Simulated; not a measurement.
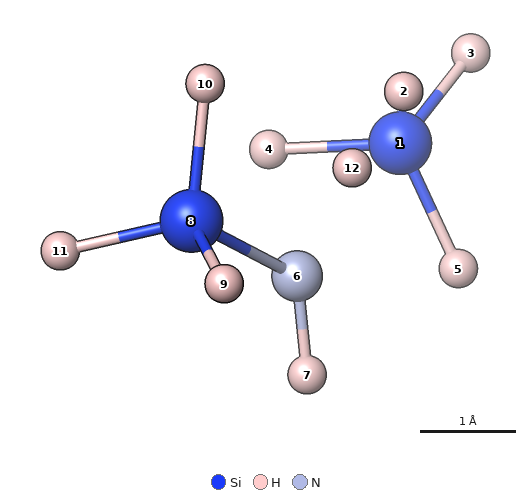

*The input geometry (ball-and-stick view, seen at a tilt; atoms are numbered from 1 in the order of the input).*

Si2NH9: geometry relaxation

- system: Si2NH9
- method: RHF/6-31G*

The input holds or restrains some coordinates. It belongs to a series of runs on one base structure; here: pulled along the bonds that form and break, towards end B. Figures and captions count atoms from 1; the log counts them from 0 in places.

**The input**
```yaml
crystal:
  periodic: [false, false, false]
  atoms:
    - { symbol: Si, position_ang: [0.0, 0.0, 0.0] }
    - { symbol: H, position_ang: [0.0, 0.0, 1.81] }
    - { symbol: H, position_ang: [1.3768, 0.0, -0.4862] }
    - { symbol: H, position_ang: [-0.6877, 1.1914, -0.4862] }
    - { symbol: H, position_ang: [-0.6877, -1.1914, -0.4862] }
    - { symbol: "N", position_ang: [-2.0118, 0.0, 0.6685] }
    - { symbol: H, position_ang: [-2.7319, -0.6071, 0.1822] }
    - { symbol: Si, position_ang: [-2.5026, 1.0424, 2.0773] }
    - { symbol: H, position_ang: [-3.1705, 0.2206, 3.0824] }
    - { symbol: H, position_ang: [-1.3164, 1.6591, 2.6639] }
    - { symbol: H, position_ang: [-3.4153, 2.0851, 1.6175] }
    - { symbol: H, position_ang: [-0.9927, 0.0, 1.7642] }
basis:
  gaussian: { orbitals: "6-31G*" }
hamiltonian:
  xc: hf
relax:
  f_tol: 0.15
  max_steps: 25
  restrain:
    - { distance: [0, 5], at: 1.82, k: 30.0 }
    - { distance: [11, 1], at: 0.66, k: 30.0 }
    - { distance: [0, 1], at: 2.66, k: 30.0 }
    - { distance: [11, 5], at: 2.26, k: 30.0 }
```

Hardware: 1 thread of AMD EPYC (Zen 5), 32 GiB of memory available, shared host.

Run as:
```bash
dft run input.yaml --threads 1 --pin off --max-ram 2048MiB --backend cpu --events-out ev --progress --plain --runs-dir out
```

**Output**
```
The last accepted step is kept in [file] (removed where the run ends without a failure and the disk answers)
Engine: dft, x86_64-unknown-linux-gnu
Functional definition: HF
  exchange = exact_x
  correlation = 0
815 factors; integrals over basis functions are off by at most 7.4e-4 eV
mean field evaluation 1: about -17337.3893 eV, gradient 3.6e1 eV
mean field evaluation 2: about -17337.4831 eV, gradient 3.7e1 eV
mean field evaluation 4: about -17340.9754 eV, gradient 3.5e0 eV
mean field evaluation 8: about -17341.0358 eV, gradient 1.9e-1 eV
mean field -17341.03648961 eV, -637.2713368164 hartree, gradient 1.2e-5 eV, S^2 0.000000; 0 other end points of the search recorded, 0 dependent functions left out
the calculation of the forces begins
reference -17341.03648961 eV, -637.2713368164 hartree; 22, 22 occupied and 49, 49 virtual orbitals, 815 factors
relax step   1: F+E_penalty+E_count = -17341.03648961 eV  Δ(F+E_penalty+E_count) = +0.000e0 eV  max|allowed force component| = 3.817e0 eV/Å  E_restraint = 22.60499877 eV  max|allowed force component, restraints' pulls added| = 2.613e1 eV/Å  Δτ_max = 0.0000 Å  (35 SCF iters, accepted)
  distance Si 0 - N 5 = 2.1200 Å
  distance H 11 - H 1 = 0.9938 Å
  distance Si 0 - H 1 = 1.8100 Å
  distance H 11 - N 5 = 1.4964 Å
these checks for a lower state are left out or cut short: starts, cluster_reference, orbital_swaps, neighbouring_geometries, increment
815 factors; integrals over basis functions are off by at most 7.1e-4 eV
mean field evaluation 16: about -17341.6732 eV, gradient 4.5e-1 eV
mean field -17341.67374215 eV, -637.2947554155 hartree, gradient 2.0e-5 eV, S^2 0.000000; 0 other end points of the search recorded, 0 dependent functions left out
[... from here on the field's lines of each further geometry are left out, up to the last ...]
relax step   2: F+E_penalty+E_count = -17341.67374215 eV  Δ(F+E_penalty+E_count) = -6.373e-1 eV  max|allowed force component| = 3.321e0 eV/Å  E_restraint = 8.97335316 eV  max|allowed force component, restraints' pulls added| = 1.745e1 eV/Å  Δτ_max = 0.1948 Å  (38 SCF iters, accepted)
relax step   3: F+E_penalty+E_count = -17342.51190572 eV  Δ(F+E_penalty+E_count) = -8.382e-1 eV  max|allowed force component| = 3.462e0 eV/Å  E_restraint = 2.25606479 eV  max|allowed force component, restraints' pulls added| = 8.746e0 eV/Å  Δτ_max = 0.1947 Å  (33 SCF iters, accepted)
relax step   4: F+E_penalty+E_count = -17344.33411648 eV  Δ(F+E_penalty+E_count) = -1.822e0 eV  max|allowed force component| = 2.883e0 eV/Å  E_restraint = 0.06517159 eV  max|allowed force component, restraints' pulls added| = 2.629e0 eV/Å  Δτ_max = 0.1987 Å  (30 SCF iters, accepted)
relax step   5: F+E_penalty+E_count = -17345.57023712 eV  Δ(F+E_penalty+E_count) = -1.236e0 eV  max|allowed force component| = 2.084e0 eV/Å  E_restraint = 0.03200900 eV  max|allowed force component, restraints' pulls added| = 1.752e0 eV/Å  Δτ_max = 0.1948 Å  (30 SCF iters, accepted)
relax step   6: F+E_penalty+E_count = -17346.31328394 eV  Δ(F+E_penalty+E_count) = -7.430e-1 eV  max|allowed force component| = 1.836e0 eV/Å  E_restraint = 0.06207970 eV  max|allowed force component, restraints' pulls added| = 1.543e0 eV/Å  Δτ_max = 0.2000 Å  (29 SCF iters, accepted)
relax step   7: F+E_penalty+E_count = -17346.83716199 eV  Δ(F+E_penalty+E_count) = -5.239e-1 eV  max|allowed force component| = 1.159e0 eV/Å  E_restraint = 0.07929965 eV  max|allowed force component, restraints' pulls added| = 1.376e0 eV/Å  Δτ_max = 0.1949 Å  (29 SCF iters, accepted)
relax step   8: F+E_penalty+E_count = -17347.07053431 eV  Δ(F+E_penalty+E_count) = -2.334e-1 eV  max|allowed force component| = 1.103e0 eV/Å  E_restraint = 0.06178079 eV  max|allowed force component, restraints' pulls added| = 4.479e-1 eV/Å  Δτ_max = 0.1997 Å  (29 SCF iters, accepted)
relax step   9: F+E_penalty+E_count = -17347.08298594 eV  Δ(F+E_penalty+E_count) = -1.245e-2 eV  max|allowed force component| = 1.575e0 eV/Å  E_restraint = 0.09544544 eV  max|allowed force component, restraints' pulls added| = 2.055e0 eV/Å  Δτ_max = 0.1949 Å  (29 SCF iters, rejected (line search))
relax step  10: F+E_penalty+E_count = -17347.12894181 eV  Δ(F+E_penalty+E_count) = -5.841e-2 eV  max|allowed force component| = 1.081e0 eV/Å  E_restraint = 0.06264269 eV  max|allowed force component, restraints' pulls added| = 5.213e-1 eV/Å  Δτ_max = 0.0935 Å  (30 SCF iters, accepted)
relax step  11: F+E_penalty+E_count = -17347.15415288 eV  Δ(F+E_penalty+E_count) = -2.521e-2 eV  max|allowed force component| = 1.094e0 eV/Å  E_restraint = 0.06280392 eV  max|allowed force component, restraints' pulls added| = 3.908e-1 eV/Å  Δτ_max = 0.1000 Å  (30 SCF iters, accepted)
relax step  12: F+E_penalty+E_count = -17347.19241339 eV  Δ(F+E_penalty+E_count) = -3.826e-2 eV  max|allowed force component| = 1.124e0 eV/Å  E_restraint = 0.07680286 eV  max|allowed force component, restraints' pulls added| = 7.060e-1 eV/Å  Δτ_max = 0.1462 Å  (29 SCF iters, accepted)
relax step  13: F+E_penalty+E_count = -17347.23618680 eV  Δ(F+E_penalty+E_count) = -4.377e-2 eV  max|allowed force component| = 1.126e0 eV/Å  E_restraint = 0.07103445 eV  max|allowed force component, restraints' pulls added| = 4.478e-1 eV/Å  Δτ_max = 0.2000 Å  (29 SCF iters, accepted)
relax step  14: F+E_penalty+E_count = -17347.27474415 eV  Δ(F+E_penalty+E_count) = -3.856e-2 eV  max|allowed force component| = 1.016e0 eV/Å  E_restraint = 0.07971893 eV  max|allowed force component, restraints' pulls added| = 9.651e-1 eV/Å  Δτ_max = 0.1971 Å  (29 SCF iters, accepted)
relax step  15: F+E_penalty+E_count = -17347.30478856 eV  Δ(F+E_penalty+E_count) = -3.004e-2 eV  max|allowed force component| = 1.170e0 eV/Å  E_restraint = 0.06041029 eV  max|allowed force component, restraints' pulls added| = 2.769e-1 eV/Å  Δτ_max = 0.2000 Å  (29 SCF iters, accepted)
the calculation of the forces begins
reference -17347.31819365 eV, -637.5021851820 hartree; 22, 22 occupied and 49, 49 virtual orbitals, 816 factors
relax step  16: F+E_penalty+E_count = -17347.31819365 eV  Δ(F+E_penalty+E_count) = -1.341e-2 eV  max|allowed force component| = 1.295e0 eV/Å  E_restraint = 0.05297842 eV  max|allowed force component, restraints' pulls added| = 9.194e-2 eV/Å  Δτ_max = 0.1997 Å  (29 SCF iters, accepted)
  distance Si 0 - N 5 = 1.7813 Å
  distance H 11 - H 1 = 0.7005 Å
  distance Si 0 - H 1 = 2.6755 Å
  distance H 11 - N 5 = 2.2724 Å
816 factors; integrals over basis functions are off by at most 9.0e-4 eV
mean field evaluation 128: about -17347.3182 eV, gradient 2.5e-4 eV
```

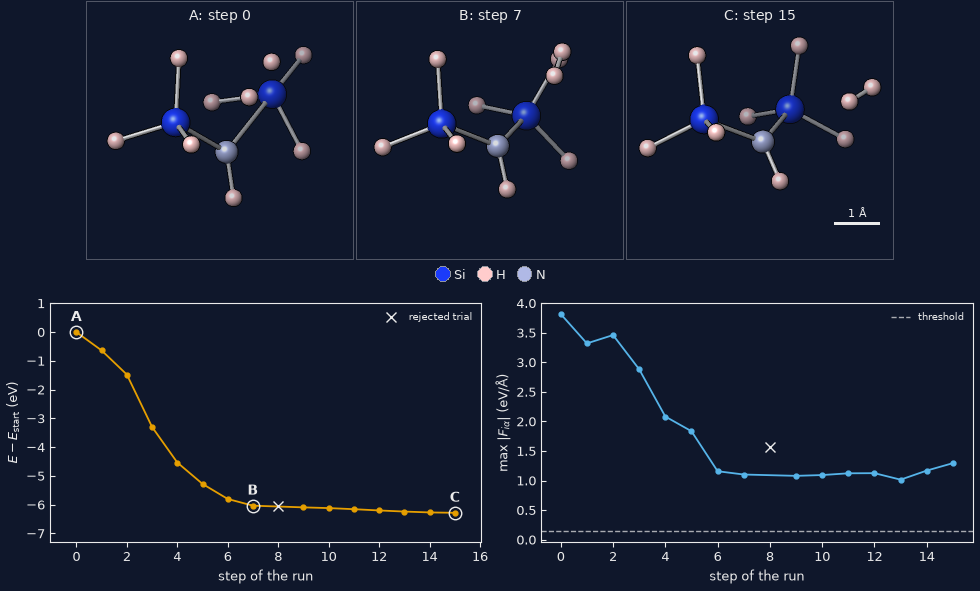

*Frames of the restrained relaxation (ball-and-stick view, seen at a tilt) above the curves, on which the letters mark them (the first geometry is step 0 here and step 1 in the log).*

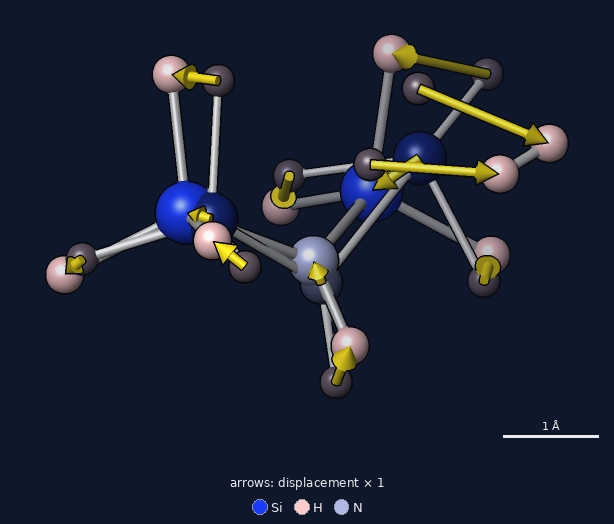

*Start (faint) and end (solid) with the displacements as yellow arrows, at true length (ball-and-stick view, seen at a tilt). The two geometries are laid on each other by the best rigid fit.*

After 15 geometry steps the energy has fallen by 6.282 eV. The largest force component goes from 3.8 to 1.3 eV/Å. The line search rejected the trial step at point 8 (counted from 0) and went back. H2 moves most after the best rigid fit: 1.50 Å. By element the largest moves are H 1.50 Å, Si 0.62 Å, N 0.28 Å. Distances before and after: Si1–N6 2.120 → 1.781 Å, H2–H12 0.994 → 0.701 Å, N6–Si8 1.820 → 1.728 Å, N6–H7 1.060 → 0.999 Å. New bonds form: H2–H12 (0.99 → 0.70 Å). Among the angles that change: H3–Si1–N6 178.9° → 110.2°, H4–Si1–N6 70.0° → 111.6°, H5–Si1–N6 70.0° → 108.2°. (Atoms are counted from 1 in the order of the input.)

```
mean field -17347.31819365 eV, -637.5021851820 hartree, gradient 1.4e-5 eV, S^2 0.000000; 1 other end points of the search recorded, 0 dependent functions left out
the calculation of the forces begins
reference -17347.31819365 eV, -637.5021851820 hartree; 22, 22 occupied and 49, 49 virtual orbitals, 816 factors
Total energy: -17347.31819365 eV, -637.5021851820 hartree
Atom 0 at    -0.505671     0.268608    -0.191878 Å, force    -0.963925     0.192996     0.331946 eV/Å
Atom 1 at     0.323780    -1.334979     1.782669 Å, force     1.295395    -0.609431     0.004953 eV/Å
Atom 2 at     0.643766     0.839059     0.534037 Å, force    -0.049019    -0.038704    -0.046311 eV/Å
Atom 3 at    -0.802582     1.171325    -1.326215 Å, force     0.014411    -0.036231     0.018253 eV/Å
Atom 4 at    -0.185780    -1.065047    -0.731007 Å, force     0.002384     0.042584     0.013072 eV/Å
Atom 5 at    -1.902908     0.106297     0.901065 Å, force     0.677141     0.389173    -0.823318 eV/Å
Atom 6 at    -2.431282    -0.732558     0.778027 Å, force    -0.067965    -0.091936    -0.045435 eV/Å
Atom 7 at    -2.596753     1.302913     1.936620 Å, force     0.023691     0.057411     0.036174 eV/Å
Atom 8 at    -3.132630     0.662720     3.156186 Å, force     0.004494     0.019605    -0.013856 eV/Å
Atom 9 at    -1.521856     2.253751     2.289981 Å, force    -0.064427    -0.011922     0.002308 eV/Å
Atom 10 at    -3.701340     2.070963     1.319347 Å, force     0.008822    -0.016855     0.010766 eV/Å
Atom 11 at    -0.326543    -1.142953     1.958567 Å, force    -0.881004     0.103309     0.511448 eV/Å
Dipole moment:    -0.084095    -0.165558    -0.065441 e Å
```

**Trajectory as extended XYZ (Å, eV, eV/Å), 9 of the 16 frames kept, from step=1 to step=16**
```
12
Properties=species:S:1:pos:R:3:forces:R:3 step=1 energy=-17341.03649
Si    0.0000    0.0000    0.0000   -3.0461   0.1098  -0.3497
H     0.0000    0.0000    1.8100    0.8117  -0.0039  -1.1457
H     1.3768    0.0000   -0.4862    0.8324   0.0167   0.8783
H    -0.6877    1.1914   -0.4862    1.6482   0.8393  -0.6596
H    -0.6877   -1.1914   -0.4862    1.3927  -0.8625  -0.4677
N    -2.0118    0.0000    0.6685   -1.2772   1.4276   3.8172
H    -2.7319   -0.6071    0.1822    1.5180   0.8206   1.8847
Si   -2.5026    1.0424    2.0773   -2.2218  -0.5214  -2.3939
H    -3.1705    0.2206    3.0824   -0.1616   0.0115   0.5172
H    -1.3164    1.6591    2.6639    0.2142   0.0769   0.0604
H    -3.4153    2.0851    1.6175   -0.2347   0.4523   0.2239
H    -0.9927    0.0000    1.7642    0.5242  -2.3670  -2.3650
12
Properties=species:S:1:pos:R:3:forces:R:3 step=3 energy=-17342.51191
Si   -0.2169    0.0028   -0.2610   -1.8191   0.0280   0.6778
H    -0.0237   -0.0116    2.1348    3.4620  -0.1897   1.1486
H     1.3535   -0.0021   -0.4418   -1.3419  -0.1386   1.3458
H    -0.6695    1.2644   -0.5374    0.7984   2.6941  -1.7953
H    -0.6780   -1.2610   -0.5360    0.3367  -2.4846  -1.9006
N    -2.0508    0.0640    0.5048    0.7601   1.5846   3.1540
H    -2.7264   -0.6086    0.1881    0.3305  -0.2889   0.2230
Si   -2.5235    1.0158    2.0084   -0.2523  -0.5732  -2.0232
H    -3.1711    0.2216    3.0851    0.0634  -0.0692  -0.1548
H    -1.3313    1.6583    2.6553   -0.5835  -0.0082  -0.3831
H    -3.4258    2.0976    1.6220   -0.3434   0.2776   0.1052
H    -0.6762   -0.0411    1.9851   -1.4110  -0.8320  -0.3974
12
Properties=species:S:1:pos:R:3:forces:R:3 step=5 energy=-17345.57024
Si   -0.4565    0.0380   -0.2923   -0.5312   0.2029  -0.2531
H     0.1912   -0.0660    2.3188    1.7874   0.0105   0.6227
H     1.1048   -0.0258   -0.2156   -1.2897  -0.0335   1.2479
H    -0.5470    1.4126   -0.7988    0.1929  -0.0797  -0.9976
H    -0.6493   -1.3334   -0.7968   -0.1368   0.2470  -1.0143
N    -2.0444    0.1017    0.5745    2.0837   1.0253   1.0484
H    -2.6482   -0.6098    0.2873   -0.6742  -1.1558  -0.2618
Si   -2.5611    1.0425    1.9433   -0.0181   0.1439   0.2600
H    -3.1679    0.2068    3.0166   -0.0576  -0.0015  -0.3053
H    -1.3922    1.6803    2.5906   -0.1853   0.1259  -0.2763
H    -3.4917    2.1210    1.6042   -0.2832   0.0774  -0.1243
H    -0.4775   -0.1677    2.1756   -0.8878  -0.5626   0.0537
12
Properties=species:S:1:pos:R:3:forces:R:3 step=7 energy=-17346.83716
Si   -0.4962    0.0963   -0.3368   -0.7236   0.0423  -0.0168
H     0.2050   -0.1678    2.2402    0.5448  -0.1155   0.4963
H     0.9531    0.0253    0.1060   -0.9490   0.0636   0.3910
H    -0.5556    1.3892   -1.0558    0.0959  -0.2961  -0.3422
H    -0.6702   -1.1826   -1.0750    0.0162   0.4393  -0.3339
N    -1.9665    0.0859    0.6821    1.1589   0.0525  -0.5446
H    -2.5193   -0.7215    0.4817   -0.1066  -0.0830   0.0689
Si   -2.5420    1.1064    1.9556   -0.0655  -0.0317   0.1082
H    -3.1652    0.2636    3.0046   -0.0207   0.0736  -0.0831
H    -1.3900    1.8068    2.5495   -0.0571   0.1419  -0.0655
H    -3.5298    2.1160    1.5343   -0.0516   0.0085  -0.0691
H    -0.4632   -0.4175    2.3210    0.1583  -0.2955   0.3909
12
Properties=species:S:1:pos:R:3:forces:R:3 step=9 energy=-17347.08299 accepted=F
Si   -0.5137    0.1304   -0.3523   -1.3145  -0.0420   0.1146
H     0.1903   -0.3382    2.1933    0.1893  -0.2694   0.7250
H     0.8162    0.1477    0.2542    0.1015   0.0182   0.1453
H    -0.6228    1.3443   -1.2005   -0.0077  -0.0560   0.1664
H    -0.6341   -1.0410   -1.2544    0.0358   0.0806   0.1574
N    -1.8474   -0.0206    0.8365    0.3213   0.3384  -1.5751
H    -2.5338   -0.6673    0.4876    0.0597   0.0016   0.1053
Si   -2.5018    1.1139    1.9747   -0.0592   0.0348  -0.1453
H    -3.1516    0.3666    3.0689    0.0117   0.0380   0.0550
H    -1.4011    1.9436    2.4971   -0.0196  -0.0006  -0.0031
H    -3.5252    2.0195    1.3950    0.0751  -0.0581   0.0207
H    -0.4150   -0.5988    2.5073    0.6066  -0.0854   0.2337
12
Properties=species:S:1:pos:R:3:forces:R:3 step=10 energy=-17347.12894
Si   -0.5201    0.1184   -0.3160   -1.0576   0.0862  -0.0166
H     0.3290   -0.3805    2.1791    1.0118   0.0187   0.3789
H     0.8159    0.1162    0.2955   -0.0882   0.0497   0.0149
H    -0.5987    1.3445   -1.1449    0.0065  -0.0790   0.0356
H    -0.6395   -1.0697   -1.1913    0.0212   0.0944   0.0377
N    -1.8970    0.0088    0.8120    0.5849   0.2630  -1.0808
H    -2.5611   -0.6646    0.4806   -0.0173  -0.0891   0.0678
Si   -2.5464    1.1265    1.9657   -0.0048  -0.0118  -0.0209
H    -3.1959    0.3687    3.0542   -0.0110   0.0407   0.0225
H    -1.4376    1.9328    2.5041    0.0100   0.0262  -0.0055
H    -3.5575    2.0508    1.4055    0.0164  -0.0229  -0.0182
H    -0.3308   -0.5518    2.3630   -0.4719  -0.3761   0.5846
12
Properties=species:S:1:pos:R:3:forces:R:3 step=12 energy=-17347.19241
Si   -0.5232    0.1656   -0.3073   -1.0819   0.1451   0.1074
H     0.3320   -0.6193    2.1195    0.9619  -0.1530   0.3275
H     0.7957    0.2854    0.3273   -0.0408   0.0395   0.0318
H    -0.6628    1.3446   -1.1916   -0.0152  -0.0647   0.0122
H    -0.5641   -1.0654   -1.1230    0.0394   0.0408   0.0262
N    -1.8939    0.0396    0.8239    0.4347   0.0218  -1.1239
H    -2.4954   -0.7340    0.5926    0.1500   0.1585   0.1018
Si   -2.5570    1.1701    1.9496   -0.0381   0.0595  -0.0010
H    -3.1974    0.4390    3.0626    0.0079   0.0148  -0.0058
H    -1.4537    2.0022    2.4637    0.0035   0.0282  -0.0018
H    -3.5781    2.0677    1.3659    0.0106   0.0001   0.0080
H    -0.3419   -0.6953    2.3242   -0.4319  -0.2907   0.5175
12
Properties=species:S:1:pos:R:3:forces:R:3 step=14 energy=-17347.27474
Si   -0.5194    0.2208   -0.2659   -0.9235   0.1475   0.2050
H     0.3534   -0.9851    1.9676    0.7851  -0.3509   0.2474
H     0.7565    0.5451    0.4004   -0.1428   0.0221  -0.0222
H    -0.7442    1.2853   -1.2736   -0.0068  -0.1275   0.0410
H    -0.4124   -1.0925   -0.9452    0.0231   0.1574   0.0796
N    -1.8960    0.0915    0.8571    0.5353   0.0650  -1.0162
H    -2.4253   -0.7515    0.7168    0.0751   0.1626   0.0635
Si   -2.5874    1.2437    1.9404   -0.0082   0.0527   0.0580
H    -3.2037    0.5339    3.0806    0.0029   0.0125  -0.0124
H    -1.5048    2.1230    2.4231   -0.0119   0.0221  -0.0099
H    -3.6310    2.0968    1.3339   -0.0098   0.0100  -0.0100
H    -0.3256   -0.9109    2.1722   -0.3186  -0.1736   0.3760
12
Properties=species:S:1:pos:R:3:forces:R:3 step=16 energy=-17347.31819
Si   -0.5057    0.2686   -0.1919   -0.9639   0.1930   0.3319
H     0.3238   -1.3350    1.7827    1.2954  -0.6094   0.0050
H     0.6438    0.8391    0.5340   -0.0490  -0.0387  -0.0463
H    -0.8026    1.1713   -1.3262    0.0144  -0.0362   0.0183
H    -0.1858   -1.0650   -0.7310    0.0024   0.0426   0.0131
N    -1.9029    0.1063    0.9011    0.6771   0.3892  -0.8233
H    -2.4313   -0.7326    0.7780   -0.0680  -0.0919  -0.0454
Si   -2.5968    1.3029    1.9366    0.0237   0.0574   0.0362
H    -3.1326    0.6627    3.1562    0.0045   0.0196  -0.0139
H    -1.5219    2.2538    2.2900   -0.0644  -0.0119   0.0023
H    -3.7013    2.0710    1.3193    0.0088  -0.0169   0.0108
H    -0.3265   -1.1430    1.9586   -0.8810   0.1033   0.5114
```

**Summary**

```json
{"quantity": "outcome", "value": "converged under the restraints of the input"}
{"quantity": "total energy", "value": "−17347.3182 eV"}
{"quantity": "mean-field energy", "value": "−17347.3182 eV"}
{"quantity": "largest force (length of the vector) at the end, held atoms and coordinates included", "value": "1.432 eV/Å"}
{"quantity": "wall time", "value": "10 s"}
{"quantity": "peak memory", "value": "0.14 GiB"}
```
